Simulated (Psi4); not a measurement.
**CSe: single-point calculation**

CSe, multiplicity 3, SMILES [C][Se], computed with MP2/cc-pVTZ, UHF (Psi4 1.11).

The geometry is that of the parent species in another charge or spin state. The geometry comes from this level: PBE0-D4/def2-TZVP.

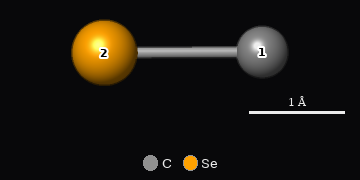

The structure as given in the input (ball-and-stick view, seen on its broad side; atoms are numbered from 1 in the order of the input).

**Input (cse.inp)**
```
memory 2.2 GB

molecule molecule1 {
  0 3
  C      0.000000     0.000000    -0.008520
  Se     0.000000     0.000000     1.662780
  units angstrom
  symmetry c1
  no_reorient
  no_com
}

set globals {
  basis           cc-pVTZ
  reference       uhf
  puream          true
  e_convergence   1e-09
  d_convergence   1e-08
  scf_type        pk
  num_frozen_docc 10
  mp2_type        conv
  maxiter         100
}

e, wfn = energy("mp2", return_wfn=True)
```

Hardware: 1 thread of Intel Xeon (Granite Rapids), 64 GiB of memory available, shared host.

Launch command:
```bash
psi4 -n 1 cse.inp cse.out
```

**Output**
```
Psi4 1.11 release

   => Loading Basis Set <=

    Name: CC-PVTZ
    Role: ORBITAL
    Keyword: BASIS

         ---------------------------------------------------------
                                   SCF
                              UHF Reference
                        1 Threads,   2098 MiB Core
         ---------------------------------------------------------

  ==> Geometry <==

    Molecular point group: c1
    Full point group: C_inf_v

    Geometry (in Angstrom), charge = 0, multiplicity = 3:

       Center              X                  Y                   Z               Mass
    ------------   -----------------  -----------------  -----------------  -----------------
         C            0.000000000000     0.000000000000    -0.008520000000    12.000000000000
         SE           0.000000000000     0.000000000000     1.662780000000    79.916521800000

  Running in c1 symmetry.

  Rotational constants: A = ************  B =      0.07629  C =      0.07629 [cm^-1]
  Rotational constants: A = ************  B =   2287.22732  C =   2287.22732 [MHz]
  Nuclear repulsion =   64.591725588870943

  Charge       = 0
  Multiplicity = 3
  Electrons    = 40
  Nalpha       = 21
  Nbeta        = 19

  ==> Algorithm <==

  SCF Algorithm Type is PK.
  DIIS enabled.
  MOM disabled.
  Fractional occupation disabled.
  Guess Type is SAD.
  Energy threshold   = 1.00e-09
  Density threshold  = 1.00e-08
  Integral threshold = 1.00e-12

  ==> Primary Basis <==

  Basis Set: CC-PVTZ
    Blend: CC-PVTZ
    Number of shells: 25
    Number of basis functions: 73
    Number of Cartesian functions: 84
    Spherical Harmonics?: true
    Max angular momentum: 3

  ==> Integral Setup <==

  Using in-core PK algorithm.
   Calculation information:
      Number of atoms:                   2
      Number of AO shells:              25
      Number of primitives:            145
      Number of atomic orbitals:        84
      Number of basis functions:        73

      Integral cutoff                 1.00e-12
      Number of threads:                 1

  Performing in-core PK
  Using 7298102 doubles for integral storage.
  We computed 52975 shell quartets total.
  Whereas there are 52975 unique shell quartets.

  ==> DiskJK: Disk-Based J/K Matrices <==

    J tasked:                  Yes
    K tasked:                  Yes
    wK tasked:                  No
    Memory [MiB]:             1573
    Schwarz Cutoff:          1E-12

  Minimum eigenvalue in the overlap matrix is 1.9801107825E-03.
  Reciprocal condition number of the overlap matrix is 5.0441420769E-04.
    Using symmetric orthogonalization.

  ==> Pre-Iterations <==

  SCF Guess: Superposition of Atomic Densities via on-the-fly atomic UHF (no occupation information).

   -------------------------
    Irrep   Nso     Nmo
   -------------------------
     A         73      73
   -------------------------
    Total      73      73
   -------------------------

  ==> Iterations <==

                        Total Energy        Delta E     RMS |[F,P]|

   @UHF iter SAD: -2434.26528212761559   -2.43427e+03   0.00000e+00
   @UHF iter   1: -2437.11117502634534   -2.84589e+00   1.94080e-02 ADIIS/DIIS
   @UHF iter   2: -2437.33298845538138   -2.21813e-01   1.26161e-02 ADIIS/DIIS
   @UHF iter   3: -2437.58005975611923   -2.47071e-01   2.00934e-03 ADIIS/DIIS
   @UHF iter   4: -2437.59379250243683   -1.37327e-02   5.59682e-04 ADIIS/DIIS
   @UHF iter   5: -2437.59663688331284   -2.84438e-03   2.95117e-04 ADIIS/DIIS
   @UHF iter   6: -2437.59858004949911   -1.94317e-03   2.65453e-04 ADIIS/DIIS
   @UHF iter   7: -2437.60042935238744   -1.84930e-03   2.65006e-04 ADIIS/DIIS
   @UHF iter   8: -2437.60174770116282   -1.31835e-03   2.63700e-04 ADIIS/DIIS
   @UHF iter   9: -2437.60910567547080   -7.35797e-03   1.44494e-04 ADIIS/DIIS
   @UHF iter  10: -2437.60926991791257   -1.64242e-04   1.21294e-04 ADIIS/DIIS
   @UHF iter  11: -2437.60889700146117    3.72916e-04   2.18170e-04 ADIIS/DIIS
   @UHF iter  12: -2437.60994146969688   -1.04447e-03   2.24644e-05 DIIS
   @UHF iter  13: -2437.60994498150467   -3.51181e-06   1.01243e-05 DIIS
   @UHF iter  14: -2437.60994827829745   -3.29679e-06   2.23190e-06 DIIS
   @UHF iter  15: -2437.60994833640189   -5.81044e-08   8.25745e-07 DIIS
   @UHF iter  16: -2437.60994835022984   -1.38280e-08   4.96148e-07 DIIS
   @UHF iter  17: -2437.60994835691417   -6.68433e-09   1.33107e-07 DIIS
   @UHF iter  18: -2437.60994835745305   -5.38876e-10   8.95506e-09 DIIS
  Energy and wave function converged.

  ==> Post-Iterations <==

   @Spin Contamination Metric:   5.039958900E-01
   @S^2 Expected:                2.000000000E+00
   @S^2 Observed:                2.503995890E+00
   @S   Expected:                1.000000000E+00
   @S   Observed:                1.000000000E+00

    Orbital Energies [Eh]
    ---------------------

    Alpha Occupied:

       1A   -460.858973     2A    -60.662232     3A    -54.263291
       4A    -54.262237     5A    -54.260205     6A    -11.340573
       7A     -8.928548     8A     -6.664729     9A     -6.657025
      10A     -6.654266    11A     -2.654779    12A     -2.652889
      13A     -2.647073    14A     -2.643796    15A     -2.642813
      16A     -1.063893    17A     -0.750565    18A     -0.527080
      19A     -0.522202    20A     -0.468863    21A     -0.306078

    Alpha Virtual:

      22A      0.020815    23A      0.167046    24A      0.335214
      25A      0.344954    26A      0.345456    27A      0.363979
      28A      0.426995    29A      0.445808    30A      0.460019
      31A      0.471978    32A      0.474016    33A      0.545514
      34A      0.570809    35A      0.701032    36A      0.840770
      37A      0.841127    38A      0.931634    39A      1.082974
      40A      1.086094    41A      1.240667    42A      1.525122
      43A      1.525125    44A      1.577061    45A      1.577238
      46A      1.699162    47A      1.700783    48A      1.727548
      49A      1.815034    50A      1.815046    51A      1.835371
      52A      1.844294    53A      1.923873    54A      1.924220
      55A      1.950940    56A      2.189124    57A      2.400762
      58A      2.405949    59A      2.561201    60A      2.925014
      61A      2.925014    62A      3.061117    63A      3.061137
      64A      3.206920    65A      3.257161    66A      3.257221
      67A      3.323288    68A      3.324328    69A      3.490762
      70A      3.648871    71A      3.654568    72A      3.807739
      73A      6.749083

    Beta Occupied:

       1A   -460.860459     2A    -60.662682     3A    -54.266207
       4A    -54.261921     5A    -54.261107     6A    -11.274642
       7A     -8.931273     8A     -6.670923     9A     -6.660910
      10A     -6.654221    11A     -2.657378    12A     -2.654990
      13A     -2.647451    14A     -2.643719    15A     -2.642909
      16A     -0.988285    17A     -0.584182    18A     -0.437252
      19A     -0.389392

    Beta Virtual:

      20A      0.020288    21A      0.120394    22A      0.137949
      23A      0.180402    24A      0.319696    25A      0.341398
      26A      0.355340    27A      0.420984    28A      0.446446
      29A      0.447726    30A      0.499948    31A      0.521980
      32A      0.537702    33A      0.611131    34A      0.636334
      35A      0.782137    36A      0.929918    37A      0.930170
      38A      0.971031    39A      1.145669    40A      1.163687
      41A      1.310277    42A      1.501791    43A      1.501838
      44A      1.576603    45A      1.576897    46A      1.693637
      47A      1.719581    48A      1.743847    49A      1.796248
      50A      1.796258    51A      1.823009    52A      1.856618
      53A      1.924654    54A      1.952647    55A      1.970556
      56A      2.203204    57A      2.486872    58A      2.504426
      59A      2.616600    60A      3.007851    61A      3.007852
      62A      3.129855    63A      3.129867    64A      3.266813
      65A      3.391239    66A      3.391239    67A      3.412605
      68A      3.428744    69A      3.580796    70A      3.720494
      71A      3.737308    72A      3.879454    73A      6.791071

    Final Occupation by Irrep:
              A
    DOCC [    19 ]
    SOCC [     2 ]
    NA   [    21 ]
    NB   [    19 ]

  @UHF Final Energy: -2437.60994835745305

   => Energetics <=

    Nuclear Repulsion Energy =             64.5917255888709434
    One-Electron Energy =               -3522.8213360349541290
    Two-Electron Energy =                1020.6196620886302071
    Total Energy =                      -2437.6099483574530495

  UHF NO Occupations:
  HONO-2 :   19  A 1.7219109
  HONO-1 :   20  A 1.0000000
  HONO-0 :   21  A 1.0000000
  LUNO+0 :   22  A 0.2780891
  LUNO+1 :   23  A 0.0061030
  LUNO+2 :   24  A 0.0043625
  LUNO+3 :   25  A 0.0021243

Computation Completed

Properties will be evaluated at   0.000000,   0.000000,   0.000000 [a0]

Properties computed using the SCF density matrix

 Multipole Moments:

 ------------------------------------------------------------------------------------
     Multipole            Electronic (a.u.)      Nuclear  (a.u.)        Total (a.u.)
 ------------------------------------------------------------------------------------

 L = 1.  Multiply by 2.5417464519 to convert [e a0] to [Debye]
 Dipole X            :          0.0000000            0.0000000            0.0000000
 Dipole Y            :          0.0000000            0.0000000            0.0000000
 Dipole Z            :       -106.8158809          106.7381566           -0.0777243
 Magnitude           :                                                    0.0777243

 ------------------------------------------------------------------------------------

	total time  =         15 seconds =       0.25 minutes
 MINTS: Wrapper to libmints.

   Calculation information:
      Number of threads:                 1
      Number of atoms:                   2
      Number of AO shells:              25
      Number of SO shells:              25
      Number of primitives:            145
      Number of atomic orbitals:        84
      Number of basis functions:        73

      Number of irreps:                  1
      Integral cutoff                 1.00e-12
      Number of functions per irrep: [  73 ]

 OEINTS: Overlap, kinetic, potential, dipole, and quadrupole integrals
         stored in file 35.

      Computing two-electron integrals...done
      Computed 732581 non-zero two-electron integrals.
        Stored in file 33.

  Module OCC Options:
  ----------------------------------------------------------------------------
  ACTIVE                        => (empty)
  BASIS_RELATIVISTIC            => (empty)
  BENCH                         => (empty)
  CACHELEVEL                    => (empty)
  CCL_ENERGY                    => (empty)
  CC_MAXITER                    => (empty)
  CC_TYPE                       => (empty)
  CEPA_OS_SCALE                 => (empty)
  CEPA_SOS_SCALE                => (empty)
  CEPA_SS_SCALE                 => (empty)
  CEPA_TYPE                     => (empty)
  CI_TYPE                       => (empty)
  CUBEPROP_BASIS_FUNCTIONS      => (empty)
  CUBEPROP_FILEPATH             => (empty)
  CUBEPROP_ISOCONTOUR_THRESHOLD => (empty)
  CUBEPROP_ORBITALS             => (empty)
  CUBEPROP_TASKS                => (empty)
  CUBIC_BASIS_TOLERANCE         => (empty)
  CUBIC_BLOCK_MAX_POINTS        => (empty)
  CUBIC_GRID_OVERAGE            => (empty)
  CUBIC_GRID_SPACING            => (empty)
  CUTOFF                        => (empty)
  DDX                           => (empty)
  DEBUG                         => (empty)
  DERTYPE                       => (empty)
  DF_BASIS_CC                   => (empty)
  DIE_IF_NOT_CONVERGED          => (empty)
  DIIS_MAX_VECS                 => (empty)
  DIIS_MIN_VECS                 => (empty)
  DKH_ORDER                     => (empty)
  DOCC                          => (empty)
  DO_DIIS                       => (empty)
  DO_LEVEL_SHIFT                => (empty)
  DO_SCS                        => (empty)
  DO_SOS                        => (empty)
  E3_SCALE                      => (empty)
  EA_POLES                      => (empty)
  EKT_EA                        => (empty)
  EKT_IP                        => (empty)
  EP_EA_POLES                   => (empty)
  EP_IP_POLES                   => (empty)
  EP_MAXITER                    => (empty)
  EXTERNAL_POTENTIAL_SYMMETRY   => (empty)
  E_CONVERGENCE                 => 1e-09           !
  FREEZE_CORE                   => (empty)
  FREEZE_CORE_POLICY            => (empty)
  FROZEN_DOCC                   => (empty)
  FROZEN_UOCC                   => (empty)
  INTEGRAL_PACKAGE              => (empty)
  IP_POLES                      => (empty)
  LEVEL_SHIFT                   => (empty)
  LITERAL_CFOUR                 => (empty)
  LS_THC_BASIS_TOLERANCE        => (empty)
  LS_THC_DF                     => (empty)
  LS_THC_PRUNING_SCHEME         => (empty)
  LS_THC_RADIAL_POINTS          => (empty)
  LS_THC_SPHERICAL_POINTS       => (empty)
  LS_THC_S_EPSILON              => (empty)
  LS_THC_WEIGHTS_TOLERANCE      => (empty)
  MAT_NUM_COLUMN_PRINT          => (empty)
  MAX_MOGRAD_CONVERGENCE        => (empty)
  MAX_RADIAL_MOMENT             => (empty)
  MBIS_D_CONVERGENCE            => (empty)
  MBIS_MAXITER                  => (empty)
  MBIS_PRUNING_SCHEME           => (empty)
  MBIS_RADIAL_POINTS            => (empty)
  MBIS_SPHERICAL_POINTS         => (empty)
  MOGRAD_DAMPING                => (empty)
  MOLDEN_WITH_VIRTUAL           => (empty)
  MO_MAXITER                    => (empty)
  MO_READ                       => (empty)
  MO_STEP_MAX                   => (empty)
  MO_WRITE                      => (empty)
  MP2_OS_SCALE                  => (empty)
  MP2_SOS_SCALE                 => (empty)
  MP2_SOS_SCALE2                => (empty)
  MP2_SS_SCALE                  => (empty)
  MP2_TYPE                      => CONV            !
  MP_TYPE                       => (empty)
  NAT_ORBS                      => (empty)
  NUM_FROZEN_DOCC               => 10              !
  NUM_FROZEN_UOCC               => (empty)
  NUM_GPUS                      => (empty)
  OCC_ORBS_PRINT                => (empty)
  OEPROP                        => (empty)
  OPT_METHOD                    => (empty)
  ORBITAL_OPTIMIZER_PACKAGE     => (empty)
  ORB_OPT                       => FALSE           !
  ORB_RESP_SOLVER               => (empty)
  ORTH_TYPE                     => (empty)
  OS_SCALE                      => (empty)
  PARENT_SYMMETRY               => (empty)
  PCG_BETA_TYPE                 => (empty)
  PCG_CONVERGENCE               => (empty)
  PCG_MAXITER                   => (empty)
  PCM                           => (empty)
  PE                            => (empty)
  PRINT                         => (empty)
  PRINT_NOONS                   => (empty)
  PROPERTIES                    => (empty)
  PROPERTIES_ORIGIN             => (empty)
  PUREAM                        => TRUE            !
  QC_MODULE                     => (empty)
  RAS1                          => (empty)
  RAS2                          => (empty)
  RAS3                          => (empty)
  RAS4                          => (empty)
  RELATIVISTIC                  => (empty)
  RELAXED                       => (empty)
  REMP_A                        => (empty)
  RESTRICTED_DOCC               => (empty)
  RESTRICTED_UOCC               => (empty)
  RMS_MOGRAD_CONVERGENCE        => (empty)
  R_CONVERGENCE                 => (empty)
  SCF_TYPE                      => PK              !
  SCREENING                     => (empty)
  SCS_TYPE                      => (empty)
  SOCC                          => (empty)
  SOS_TYPE                      => (empty)
  SPIN_SCALE_TYPE               => NONE            !
  SS_SCALE                      => (empty)
  SYMMETRIZE                    => (empty)
  TPDM_ABCD_TYPE                => (empty)
  WFN                           => (empty)
  WFN_TYPE                      => OMP2            !
  WRITER_FILE_LABEL             => (empty)
  ZORA_BASIS_TOLERANCE          => (empty)
  ZORA_NR_DEBUG                 => (empty)
  ZORA_PRUNING_SCHEME           => (empty)
  ZORA_RADIAL_POINTS            => (empty)
  ZORA_SPHERICAL_POINTS         => (empty)

 ==============================================================================
 ==============================================================================
 ==============================================================================

                             MP2

 ==============================================================================
 ==============================================================================
 ==============================================================================

	MO spaces per irreps...

	IRREP   FC   AOCC  BOCC  AVIR    BVIR  FV
	==========================================
	   A    10    11     9    52     54     0
	==========================================

	Computing MP2 energy using SCF MOs (Canonical MP2)...
	==============================================================================
	Nuclear Repulsion Energy (a.u.)    :    64.59172558887094
	SCF Energy (a.u.)                  : -2437.60994835745305
	REF Energy (a.u.)                  : -2437.60994835745305
	Alpha-Alpha Contribution (a.u.)    :    -0.05193917061952
	Alpha-Beta Contribution (a.u.)     :    -0.19096224037121
	Beta-Beta Contribution (a.u.)      :    -0.03560746891080
	Scaled_SS Correlation Energy (a.u.):    -0.02918221317677
	Scaled_OS Correlation Energy (a.u.):    -0.22915468844545
	SCS-MP2 Total Energy (a.u.)        : -2437.86828525907504
	SOS-MP2 Total Energy (a.u.)        : -2437.83910304589836
	SCSN-MP2 Total Energy (a.u.)       : -2437.76403044302651
	SCS-MP2-VDW Total Energy (a.u.)    : -2437.89815334489322
	SOS-PI-MP2 Total Energy (a.u.)     : -2437.87729549397272
	MP2 Correlation Energy (a.u.)      :    -0.27850887990153
	MP2 Total Energy (a.u.)            : -2437.88845723735449
	==============================================================================

	total time  =          0 seconds =       0.00 minutes

    Psi4 run time: 0:00:19.22
```

**Summary**

```tsv
quantity	value
outcome	converged
total energy	−2437.888457 hartree
SCF energy	−2437.609948 hartree
MP2 energy	−2437.888457 hartree
correlation energy	−0.278509 hartree
basis functions	73
⟨S²⟩	2.504
wall time	20 s
peak memory	1.1 GiB
```

**Notes**

The record of the run, not the program, notes: spin contaminated. ⟨S²⟩ is 2.50 against 2.00 for a pure state: the solution is spin-contaminated.
